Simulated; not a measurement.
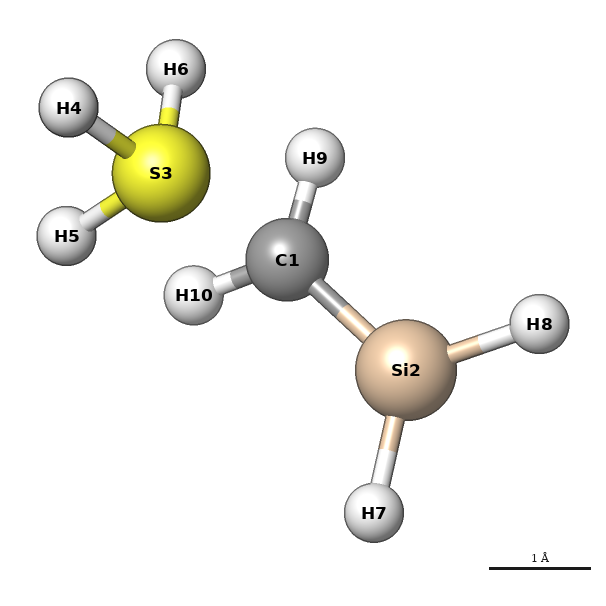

The atoms are numbered. State: charge +1, singlet. The computed structure is the end point of a PBE0-D4/def2-TZVP optimisation. No frequency run is at hand to confirm it as a minimum.

Describe the coordination of atom 2.

Answer. Si2 has 3 neighbours (C1 at 1.71, H7 at 1.47, H8 at 1.47 Å); the arrangement is trigonal planar.

What is the geometry at S3?

Answer. S3 has 3 neighbours (H4 at 1.38, H5 at 1.35, H6 at 1.35 Å); the arrangement is trigonal pyramidal.

Timing: the PBE0-D4/def2-TZVP run behind this (10 atoms in its input) needed 37 s of wall time on 2 threads of Arm Neoverse N1. The host was shared with other jobs. The program was a development build.
